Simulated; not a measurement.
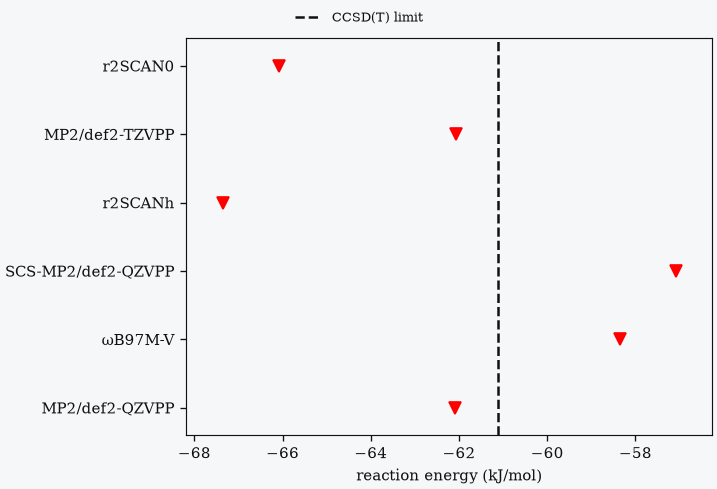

Electronic reaction energy of C₂H₈AlFSi (C[CH]([AlH2])[SiH2]F) + CH₆B₂ (BCB) → CH₇AlB₂ (B[CH](B)[AlH2]) + C₂H₇FSi (CC[SiH2]F) (SMILES in brackets) at several levels (functionals in def2-TZVPP unless a basis is named), isolated molecules at PBE0-D4 triple-zeta geometries, minima by their frequencies, no zero-point or thermal terms. The line is frozen-core CCSD(T) at the basis limit (MP2 extrapolated from triple and quadruple zeta, plus CCSD(T) less MP2 in a smaller set). No dispersion term is added to r2SCAN0 and r2SCANh. The distance of MP2/def2-TZVPP, SCS-MP2/def2-QZVPP and MP2/def2-QZVPP to the limit includes basis error.

Question: Which level comes closest to the line (CCSD(T) limit), and which misses most?

Answer: Closest MP2/def2-TZVPP (−62.1 kJ/mol) and MP2/def2-QZVPP (−62.1 kJ/mol), against −61.1 kJ/mol; farthest r2SCANh (−67.4 kJ/mol).

Question: What range do the values span, the line included?

Answer: From −67.4 kJ/mol (r2SCANh) to −57.1 kJ/mol (SCS-MP2/def2-QZVPP).

Note: one conformer of each flexible molecule.
